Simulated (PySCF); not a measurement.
# Cu2Cl2: polarizability calculation

- system: Cu2Cl2 ((CuCl)2 ring)
- method: HF/cc-pVDZ, RHF (PySCF 2.14.0)

The run did not end well. The geometry comes from this level: GFN2-xTB.

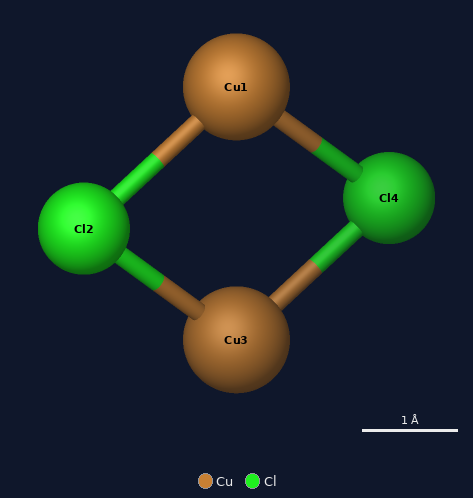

*The input geometry (ball-and-stick view, seen at a tilt; atoms are numbered from 1 in the order of the input). Sticks mark near contacts.*

## Input file (job.py)
```python
import numpy
from pyscf import gto, scf
from pyscf.prop.polarizability import rhf

system = gto.M(
    atom=[
    ('Cu', (0.456690, 1.284500, -0.053500)),
    ('Cl', (0.672480, -0.171050, 1.622530)),
    ('Cu', (-0.457620, -1.284580, 0.053990)),
    ('Cl', (-0.671550, 0.171130, -1.623020)),
],
    basis='cc-pvdz',
    spin=0,
    verbose=4,
    charge=0,
    max_memory=40,
)

calc0 = scf.RHF(system)
calc0.direct_scf_tol = 1e-08
calc0.max_cycle = 60
calc0.conv_tol = 1e-08
calc0.kernel()

e_tot = calc0.e_tot
print(f'total energy: {e_tot:.8f} hartree')
pol = rhf.Polarizability(calc0)
alpha = pol.polarizability()
print('isotropic polarizability %.4f bohr^3' % (numpy.trace(alpha) / 3))
alpha_w = pol.polarizability_with_freq(freq=0.0774)
beta = pol.hyper_polarizability()
```

Launch command:
```bash
OMP_NUM_THREADS=1 python job.py
```

## Log
```
PySCF version 2.14.0

[INPUT] num. atoms = 4
[INPUT] num. electrons = 92
[INPUT] charge = 0
[INPUT] spin (= nelec alpha-beta = 2S) = 0
[INPUT] symmetry False subgroup None
[INPUT] Mole.unit = angstrom
[INPUT] Symbol           X                Y                Z      unit          X                Y                Z       unit  Magmom
[INPUT]  1 Cu     0.456690000000   1.284500000000  -0.053500000000 AA    0.863019023828   2.427353207004  -0.101100347664 Bohr   0.0
[INPUT]  2 Cl     0.672480000000  -0.171050000000   1.622530000000 AA    1.270803024248  -0.323237653607   3.066137328891 Bohr   0.0
[INPUT]  3 Cu    -0.457620000000  -1.284580000000   0.053990000000 AA   -0.864776469123  -2.427504385094   0.102026313465 Bohr   0.0
[INPUT]  4 Cl    -0.671550000000   0.171130000000  -1.623020000000 AA   -1.269045578952   0.323388831697  -3.067063294692 Bohr   0.0

nuclear repulsion = 674.203733458005
number of shells = 24
number of NR pGTOs = 326
number of NR cGTOs = 122
basis = cc-pvdz
ecp = {}

******** <class 'pyscf.scf.hf.RHF'> ********
method = RHF
initial guess = minao
damping factor = 0
level_shift factor = 0
DIIS = <class 'pyscf.scf.diis.CDIIS'>
diis_start_cycle = 1
diis_space = 8
diis_damp = 0
SCF conv_tol = 1e-08
SCF conv_tol_grad = None
SCF max_cycles = 60
direct_scf = True
direct_scf_tol = 1e-08
Set gradient conv threshold to 0.0001
Initial guess from minao.
init E= -4196.5450839725
  HOMO = -0.296519584909542  LUMO = -0.0394789099528081  gap/eV = 6.99443
cycle= 1 E= -4196.97233875562  delta_E= -0.427  |g|= 1.16  |ddm|= 1.87
  HOMO = -0.375078749081434  LUMO = 0.00292739936606878  gap/eV = 10.28607
cycle= 2 E= -4196.93556343183  delta_E= 0.0368  |g|=  1.5  |ddm|= 1.37
  HOMO = -0.367038892030847  LUMO = 0.014974124116379  gap/eV = 10.39510
cycle= 3 E= -4197.11099077139  delta_E= -0.175  |g|= 0.055  |ddm|= 0.783
  HOMO = -0.379495071477136  LUMO = 0.01831874115262  gap/eV = 10.82507
cycle= 4 E= -4197.11216586782  delta_E= -0.00118  |g|= 0.0183  |ddm|= 0.0728
  HOMO = -0.378968823808719  LUMO = 0.0192151711183355  gap/eV = 10.83514
cycle= 5 E= -4197.1124257666  delta_E= -0.00026  |g|= 0.00808  |ddm|= 0.0479
  HOMO = -0.380015666899528  LUMO = 0.0192556084535642  gap/eV = 10.86472
cycle= 6 E= -4197.11247302317  delta_E= -4.73e-05  |g|= 0.00252  |ddm|= 0.0213
  HOMO = -0.380059148702453  LUMO = 0.0192786238768363  gap/eV = 10.86653
cycle= 7 E= -4197.11248103262  delta_E= -8.01e-06  |g|= 0.00104  |ddm|= 0.00802
  HOMO = -0.380113416971571  LUMO = 0.0192884369549668  gap/eV = 10.86828
cycle= 8 E= -4197.112482529  delta_E= -1.5e-06  |g|= 0.00054  |ddm|= 0.00362
  HOMO = -0.38013509351037  LUMO = 0.0192883485154214  gap/eV = 10.86887
cycle= 9 E= -4197.11248264386  delta_E= -1.15e-07  |g|= 0.000316  |ddm|= 0.000813
  HOMO = -0.380148658863668  LUMO = 0.0192886455446812  gap/eV = 10.86924
cycle= 10 E= -4197.11248268756  delta_E= -4.37e-08  |g|= 5.43e-05  |ddm|= 0.000508
  HOMO = -0.380146934155374  LUMO = 0.0192900751136804  gap/eV = 10.86923
[... cycles 11 to 42 left out ...]
cycle= 43 E= -4197.11248283921  delta_E= -1.85e-07  |g|= 2.56e-06  |ddm|= 7.42e-06
  HOMO = -0.38015018501973  LUMO = 0.019289469542052  gap/eV = 10.86931
cycle= 44 E= -4197.11248301341  delta_E= -1.74e-07  |g|= 1.98e-06  |ddm|= 1.65e-05
  HOMO = -0.380150158788324  LUMO = 0.0192894569986768  gap/eV = 10.86931
cycle= 45 E= -4197.1124832321  delta_E= -2.19e-07  |g|= 2.79e-06  |ddm|= 8.35e-06
  HOMO = -0.380150159698285  LUMO = 0.0192894575907854  gap/eV = 10.86931
cycle= 46 E= -4197.11248236163  delta_E= 8.7e-07  |g|= 2.72e-06  |ddm|= 1.08e-06
  HOMO = -0.380150119735253  LUMO = 0.0192894736491507  gap/eV = 10.86930
cycle= 47 E= -4197.11248257281  delta_E= -2.11e-07  |g|= 2.96e-06  |ddm|= 8.83e-06
  HOMO = -0.380150127972709  LUMO = 0.0192894823836101  gap/eV = 10.86931
cycle= 48 E= -4197.11248248203  delta_E= 9.08e-08  |g|= 2.62e-06  |ddm|= 6.17e-06
  HOMO = -0.380150100530242  LUMO = 0.0192894873603207  gap/eV = 10.86930
cycle= 49 E= -4197.11248252472  delta_E= -4.27e-08  |g|= 4.34e-06  |ddm|= 9.5e-06
  HOMO = -0.38015011680027  LUMO = 0.0192894747490948  gap/eV = 10.86930
cycle= 50 E= -4197.11248244673  delta_E= 7.8e-08  |g|= 3.9e-06  |ddm|= 4.62e-06
  HOMO = -0.380150125624017  LUMO = 0.0192894593251713  gap/eV = 10.86930
cycle= 51 E= -4197.11248255048  delta_E= -1.04e-07  |g|= 3.16e-06  |ddm|= 3.83e-06
  HOMO = -0.380150142692125  LUMO = 0.0192894415909448  gap/eV = 10.86930
cycle= 52 E= -4197.11248254369  delta_E= 6.79e-09  |g|= 2.55e-06  |ddm|= 6.79e-06
  HOMO = -0.380150126004331  LUMO = 0.0192894567193456  gap/eV = 10.86930
```

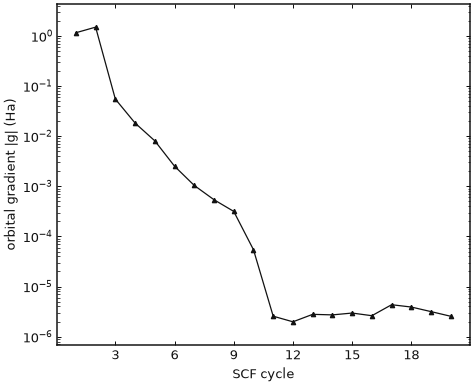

*Convergence of the self-consistent field: orbital gradient |g| against the SCF cycle.*

All cycles printed in the log are drawn one after another.

```
Extra cycle  E= -4197.11248267572  delta_E= -1.32e-07  |g|= 1.23e-06  |ddm|= 1.67e-05
converged SCF energy = -4197.11248267572
total energy: -4197.11248268 hartree
Isotropic polarizability 44.187174135
Polarizability anisotropy 9.52312135542
isotropic polarizability 44.1872 bohr^3
```

## What the run reported

```json
{"quantity": "outcome", "value": "stopped at the time limit"}
{"quantity": "basis functions", "value": "122"}
{"quantity": "hardware", "value": "1 thread of Arm Neoverse V1, 24 GiB of memory available, shared host"}
{"quantity": "wall time", "value": "23 min"}
{"quantity": "peak memory", "value": "0.12 GiB"}
```

The run was cut off by its time limit, so the output is incomplete.
